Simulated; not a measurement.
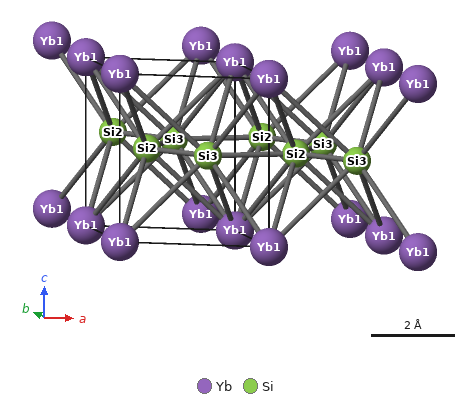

The structure (ball-and-stick view of the cell of the calculation, repeated 2 × 2 × 1, seen slightly off an axis; atoms are numbered from 1 in the order of the input). Near neighbours in the crystal (not all of them lie inside the picture): Yb has 12 Si at 2.98 Å; Si has 3 Si at 2.18 Å and 6 Yb at 2.98 Å.

# Run report: YbSi2, single-point calculation

The run: single-point calculation of YbSi2 (P6/mmm, 3 atoms in the cell). Method and program: DFT PBE, scalar-relativistic, plane waves, PAW, no spin polarisation.

Figures and captions count atoms from 1; the log counts them from 0 in places.

The input:
```yaml
crystal:
  lattice:
    - [3.7676623748, 0.0, 0.0]
    - [-1.8838311875, 3.2628913295, 0.0]
    - [0.0, 0.0, 4.0794818866]
  atoms:
    - { symbol: Yb, position: [0.0, 0.0, 0.0] }
    - { symbol: Si, position: [0.3333333333, 0.6666666667, 0.5] }
    - { symbol: Si, position: [0.6666666667, 0.3333333333, 0.5] }
basis:
  ecutwfc: 420
  ecutrho_ratio: 4
kpoints:
  mp_grid: { grid: [8, 8, 6] }
hamiltonian:
  xc: pbe
scf:
  occupations: { method: gaussian, width: 0.05 }
output:
  forces: true
  stress: true
  eigenvalues: true
```

Machine: 4 threads of Arm Neoverse V1, 24 GiB of memory available, shared host.

Launched with:
```bash
dft run input.yaml --threads 4 --pin off --max-ram 6144MiB --backend cpu --events-out ev --progress --plain --runs-dir out
```

Log:
```
Engine: dft, aarch64-unknown-linux-gnu
Pseudopotentials: kind: paw
Pseudopotential: Yb, paw, valence charge 24, recommended cutoff 420 eV (normal), Yb.paw
Pseudopotential: Si, paw, valence charge 4, recommended cutoff 420 eV (normal), Si.paw
Functional definition: PBE
  parameter kappa = 0.804
  parameter beta = 0.06672455060314922
  exchange = pbe_x(kappa = kappa, mu = beta*pi^2/3)
  correlation = pbe_c(beta = beta)
Crystal: 3 atoms, lattice volume = 50.151 Å³
Basis set: ecut = 420 eV, 985 PW (Γ), exchange–correlation on 54×54×60 points (8 copies of the dense FFT grid, shifted against one another)
Bands: 20, of which v1, the nominal top of the filled ones, is band 16 counted from 1 (15 counted from 0)
Symmetry: 24 space group operations
Space group: P6/mmm (ITA 191), of the structure as read, at distance tolerance 3.7e-5 Å
k-points: 40 of 384
Non-local potential: Yb, projectors of the file, l = 0: 3, l = 1: 2, l = 2: 2, l = 3: 3
Non-local potential: Si, projectors of the file, l = 0: 2, l = 1: 2, l = 2: 2
PAW form: soft (Blöchl's): semilocal exchange-correlation on the pseudo side does not see the compensation charge
PAW one-centre angular grid: Yb, 590 points (default); XC on 64 Gauss nodes
PAW one-centre angular grid: Si, 110 points (default); XC on 64 Gauss nodes
Initial density: superposition of atomic densities (neutral atoms: chi_scale 0, normalization atom), corrected by the library's trained network
Initial wavefunctions: pseudopotential atomic-orbital guess
Functional: x = pbe(κ = 0.804, μ = 0.2195149727645171), c = pbe(β = 0.06672455060314922)
SCF iter   1: F=—  HF=-15067.574502 eV  |F-HF|=—  |Δ(HF+E_count)|=         —  Δρ=2.78e-3  dr2=8.56e-3  ethr=1.77e-3  ⟨swp⟩=6.7  Hψ=4523  notcnv=0
preconditioner: auto → Kerker (q_TF=auto, 2.531 Å⁻¹)  [metal: Δε(μ)=0.046 eV  Ē_g=9.650 eV  σ=0.050 eV  W_gap=0.48  n_scr=20 (ndim 8)  ℏωp=28.7 eV  f_vac=0.000  D(μ)=1.43/eV (n_scr^D=8)]
SCF iter   2: F=—  HF=-15067.573294 eV  |F-HF|=—  |Δ(HF+E_count)|=   1.21e-3  Δρ=1.11e-3  dr2=1.45e-3  ethr=2.68e-5  ⟨swp⟩=2.1  Hψ=1735  notcnv=0
SCF iter   3: F=—  HF=-15067.572946 eV  |F-HF|=—  |Δ(HF+E_count)|=   3.48e-4  Δρ=7.34e-4  dr2=5.57e-4  ethr=4.54e-6  ⟨swp⟩=2.0  Hψ=1227  notcnv=0
SCF iter   4: F=—  HF=-15067.572880 eV  |F-HF|=—  |Δ(HF+E_count)|=   6.57e-5  Δρ=3.09e-4  dr2=9.35e-5  ethr=1.74e-6  ⟨swp⟩=1.1  Hψ=807  notcnv=0
SCF iter   5: F=—  HF=-15067.572878 eV  |F-HF|=—  |Δ(HF+E_count)|=   2.58e-6  Δρ=6.86e-5  dr2=3.57e-6  ethr=2.92e-7  ⟨swp⟩=2.1  Hψ=1291  notcnv=0
SCF iter   6: F=—  HF=-15067.572878 eV  |F-HF|=—  |Δ(HF+E_count)|=   4.75e-7  Δρ=2.34e-5  dr2=4.23e-7  ethr=1.12e-8  ⟨swp⟩=2.4  Hψ=1330  notcnv=0
SCF iter   7: F=—  HF=-15067.572878 eV  |F-HF|=—  |Δ(HF+E_count)|=   8.04e-8  Δρ=1.19e-5  dr2=1.04e-7  ethr=3.13e-10  ⟨swp⟩=7.7  Hψ=4619  notcnv=0
SCF iter   8: F=-15067.572878 eV  HF=-15067.572878 eV  |F-HF|=3.13e-9  |Δ(HF+E_count)|=   2.75e-8  Δρ=3.39e-6  dr2=5.90e-9  ethr=3.13e-10  ⟨swp⟩=5.2  Hψ=3471  notcnv=0
SCF 1 converged in 8 iterations: F = -15067.572878 eV  dr2 = 5.90e-9
  greatest PAW one-centre occupation: 0.997 electrons in one spin orbital (limit 2), on the Yb atom at site 0 (counted from 0), in its partial waves of l = 0
SCF converged after 8 iterations
Free energy (F): -15067.572878 eV
Harris-Foulkes:  -15067.572878 eV  (|F-HF|=3.13e-9)
Internal energy: -15067.570772 eV  (E = F + TS)
E sigma→0 (E₀):  -15067.571825 eV
Entropy (-TS):   -0.002106 eV (-0.702 meV/atom)
Fermi energy:    14.095004 eV
--- Per-component energies (eV) ---
  E_band       = 139.114198
  E_kinetic    = 455.176179
  E_local      = -6300.595361  (includes V_loc(G=0)·N_el)
  E_nonlocal   = 586.673047
  E_hartree    = 2790.715505
  E_xc         = -282.773646
  E_vxc        = -308.982092  (∫ρ·V_xc dr)
  E_paw        = -8371.213373  (= ΣΔE_a)
  E_vpaw       = 125.404451  (= ΣTr[D̂ρ^β])
  E_aug_tail   = 0.000015  (compensation charges beyond the density's cutoff)
  E_ewald      = -3945.553137
  E_smearing   = -0.002106  (= −TS)
  E_closure    = 0.000000  (closes the sum)
  Σ components = -15067.572878   (vs F -15067.572878, Δ=0.00e0)
--- Forces (eV/Å), atoms counted from 1 ---
  atom   1  Yb     0.00000000     0.00000000     0.00000000
  atom   2  Si    -0.00000000     0.00000000     0.00000000
  atom   3  Si     0.00000000    -0.00000000     0.00000000
  max |Σ_I F_I| component: 1.85e-17 eV/Å
--- Stress (GPa, compression-positive) ---
       22.995385      -0.000000       0.000000
       -0.000000      22.995385       0.000000
        0.000000       0.000000       0.740740
  P = ⅓ Tr σ = 15.5772 GPa (155.772 kbar)
--- Band table (eV; the first three rows and the last of 40) ---
  k-point 0: bands = ["-37.3089", "-9.7606", "-9.4890", "-9.4890", "0.8483", "10.9101", "10.9101", "10.9336", "12.5153", "13.1817", "13.2161", "13.2161", "13.3428", "13.3428", "13.5526", "13.5786", "15.1778", "15.7572", "15.7572", "18.2175"]
  k-point 1: bands = ["-37.3084", "-9.7996", "-9.4864", "-9.4864", "1.0763", "9.5728", "11.0128", "11.0128", "13.2252", "13.2287", "13.2330", "13.2330", "13.3810", "13.3810", "13.5787", "14.2600", "15.0011", "15.0011", "15.2891", "17.9133"]
  k-point 2: bands = ["-37.3075", "-9.8759", "-9.4812", "-9.4812", "1.5995", "8.0034", "11.2400", "11.2400", "13.2996", "13.2996", "13.3050", "13.3191", "13.5030", "13.5030", "13.5789", "14.1031", "14.1031", "15.5986", "16.1826", "16.4969"]
  k-point 39: bands = ["-37.2968", "-9.8141", "-9.6908", "-9.6207", "4.1262", "5.0986", "8.4719", "11.1214", "11.2957", "13.3495", "13.3757", "13.3838", "13.3872", "13.4003", "13.4301", "13.5511", "15.6177", "17.0546", "19.1509", "19.4628"]
```

Key numbers:

```csv
quantity,value
outcome,converged
space group (tolerance 0.01 Å),P6/mmm (191)
electrons treated,32
free energy,−15067.5729 eV
Fermi energy,14.095 eV
gap on the k-point mesh,none (metallic)
pressure,15.58 GPa
largest force (length of the vector),under 0.001 eV/Å
wall time,1.4 s (CPU time 4.2 s)
peak memory,0.36 GiB
```
